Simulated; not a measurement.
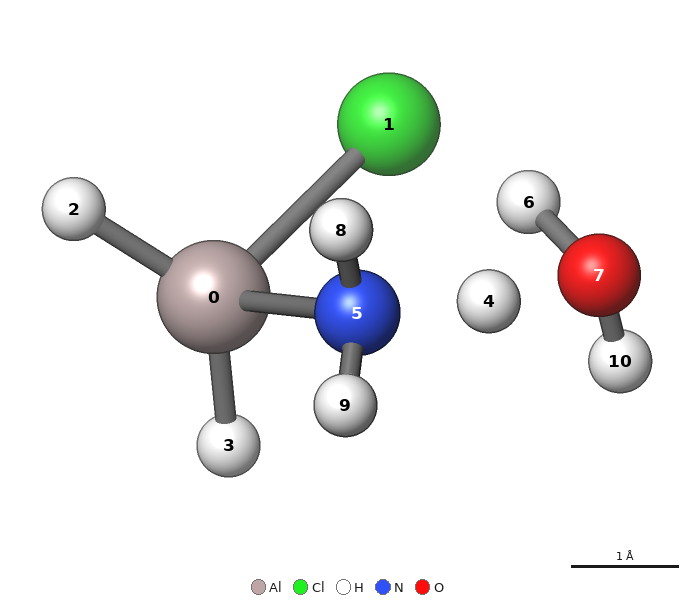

The structure as it stands in the input. Atoms are numbered from 0, in the order of the input.

Input file:

```yaml
crystal:
  periodic: [false, false, false]
  atoms:
    - {symbol: Al, position_ang: [-0.469180, -1.592140, -0.184129]}
    - {symbol: Cl, position_ang: [2.051805, -1.136293, 0.266003]}
    - {symbol: H, position_ang: [-0.558074, -2.532429, -1.452437]}
    - {symbol: H, position_ang: [-1.129326, -1.779218, 1.243751]}
    - {symbol: H, position_ang: [0.025565, 1.221487, 0.042012]}
    - {symbol: N, position_ang: [-0.833501, 0.545619, -0.733102]}
    - {symbol: H, position_ang: [1.628207, 0.523034, 0.640616]}
    - {symbol: O, position_ang: [0.993976, 1.613216, 0.781033]}
    - {symbol: H, position_ang: [-0.604793, 0.725011, -1.713195]}
    - {symbol: H, position_ang: [-1.797553, 0.852600, -0.589516]}
    - {symbol: H, position_ang: [0.692975, 1.559213, 1.698965]}
basis:
  gaussian: {orbitals: def2-SVP}
hamiltonian: {xc: pbe0, dispersion: d4}
saddle:
  f_tol: 0.04
  max_steps: 70
  order_check: false
  mode_guess:
    - [-1.1321, 0.7804, -0.4185]
    - [0.7276, 1.1218, 0.3867]
    - [0.0000, 0.0000, 0.0000]
    - [0.0000, 0.0000, 0.0000]
    - [1.3979, 0.8105, 1.1560]
    - [-0.4782, -1.4600, -0.3330]
    - [0.7414, -1.8056, -0.3243]
    - [-1.2566, 0.5529, -0.4669]
    - [0.0000, 0.0000, 0.0000]
    - [0.0000, 0.0000, 0.0000]
    - [0.0000, 0.0000, 0.0000]
```

Result (its end):

```
mean field -22750.83691634 eV, -836.0778356044 hartree, gradient 2.5e-5 eV, S^2 0.000000; 0 other end points of the search recorded, 0 dependent functions left out
the calculation of the forces begins
reference -22750.83696100 eV, -836.0778372456 hartree; 26, 26 occupied and 73, 73 virtual orbitals, 1019 factors
these checks for a lower state are left out or cut short: stability, starts, cluster_reference, orbital_swaps, neighbouring_geometries, increment
1019 factors; integrals over basis functions are off by at most 7.4e-4 eV
mean field -22750.83670140 eV, -836.0778277056 hartree, gradient 5.8e-7 eV, S^2 0.000000; 0 other end points of the search recorded, 0 dependent functions left out
the calculation of the forces begins
reference -22750.83674608 eV, -836.0778293475 hartree; 26, 26 occupied and 73, 73 virtual orbitals, 1019 factors
these checks for a lower state are left out or cut short: stability, starts, cluster_reference, orbital_swaps, neighbouring_geometries, increment
1019 factors; integrals over basis functions are off by at most 7.4e-4 eV
mean field -22750.83503994 eV, -836.0777666481 hartree, gradient 1.9e-6 eV, S^2 0.000000; 0 other end points of the search recorded, 0 dependent functions left out
the calculation of the forces begins
reference -22750.83508452 eV, -836.0777682861 hartree; 26, 26 occupied and 73, 73 virtual orbitals, 1019 factors
these checks for a lower state are left out or cut short: stability, starts, cluster_reference, orbital_swaps, neighbouring_geometries, increment
1019 factors; integrals over basis functions are off by at most 7.4e-4 eV
mean field -22750.83746938 eV, -836.0778559282 hartree, gradient 1.6e-6 eV, S^2 0.000000; 0 other end points of the search recorded, 0 dependent functions left out
the calculation of the forces begins
reference -22750.83751403 eV, -836.0778575692 hartree; 26, 26 occupied and 73, 73 virtual orbitals, 1019 factors
saddle step  70: F+E_penalty+E_count = -22750.90303260 eV  max|allowed force component| = 5.939e-2 eV/Å  curvature = -0.0085 eV/Å²  mode residual = 1.72e-1 eV/Å²  Δτ_max = 0.0487 Å  (1 rotations, 4 force calls, 69 SCF iters)  cluster: 3 rotations left out, max|force component along them| = 5.645e-8 eV/Å
Error: the saddle search did not converge after 70 steps: max|allowed force component| = 5.94e-2 eV/Å (threshold 4.0e-2). At the last step the curvature along the mode is -0.009 eV/Å² (extrapolated from the last rotation, not read by a force call), not resolved as negative, so the search is still climbing. That curvature's residual is 1.72e-1 eV/Å². Where the curvature misses the negative of `saddle.curvature_tol` by less than that, a larger `saddle.rotation.max_rotations` or a tighter `saddle.rotation.residual_tol` may find a negative one. To go on, start nearer the saddle, give a better `saddle.mode_guess`, or set a larger `saddle.max_steps` (a set value also replaces the default of 250 for a search that goes on from a second negative curvature), or search again from the last step's geometry and mode. From 58 of its steps before the last this search moved with no negative curvature along its mode to follow. A search started from a geometry of this one does not count those moves and, where it converges, warns only of its own. Where this run's directory can be resumed (`checkpoint.write`), a resume goes on for up to `saddle.max_steps` more
F+E_penalty+E_count at the last step = -22750.90303260 eV
to start another search from the last step: its geometry and its mode (saddle.mode_guess, Cartesian):
  atoms:
    - { symbol: Al, position_ang: [-1.70341194, -2.05232942, -1.04588715] }
    - { symbol: Cl, position_ang: [3.65213385, -2.25630467, -0.23193655] }
    - { symbol: H, position_ang: [-1.01951810, -3.31395698, -1.72143964] }
    - { symbol: H, position_ang: [-1.81942954, -1.82668775, 0.52234673] }
    - { symbol: H, position_ang: [1.48781242, 4.34032920, 2.36875086] }
    - { symbol: N, position_ang: [-2.39352616, -0.80685114, -2.10339253] }
    - { symbol: H, position_ang: [3.82260842, -1.06853592, 0.22860600] }
    - { symbol: O, position_ang: [1.88179667, 4.18918881, 3.23474185] }
    - { symbol: H, position_ang: [-2.37031654, -0.82206569, -3.11740483] }
    - { symbol: H, position_ang: [-2.81955122, 0.05656738, -1.78424719] }
    - { symbol: H, position_ang: [1.28150314, 3.56074619, 3.64986344] }
  mode_guess:
    - [-0.15171456, -0.04365109, -0.06544664]
    - [0.39667497, -0.24754709, -0.05555483]
    - [-0.10574138, -0.04675315, -0.01497964]
    - [-0.12164586, 0.00214387, -0.06874375]
    - [0.11773983, 0.27834823, 0.20420316]
    - [-0.17895388, -0.08804862, -0.10219279]
    - [0.36792498, -0.23238108, -0.08479705]
    - [-0.03794988, 0.33931282, 0.28430926]
    - [-0.17057261, -0.10791026, -0.10210643]
    - [-0.11990362, -0.05067575, -0.12327811]
    - [0.00414201, 0.19716212, 0.12858682]
```

The run did not converge.

Cost: the calculation behind this (11 atoms in its input) lasted 2.9 min of wall time on 4 threads (processor not recorded). The program was a development build.
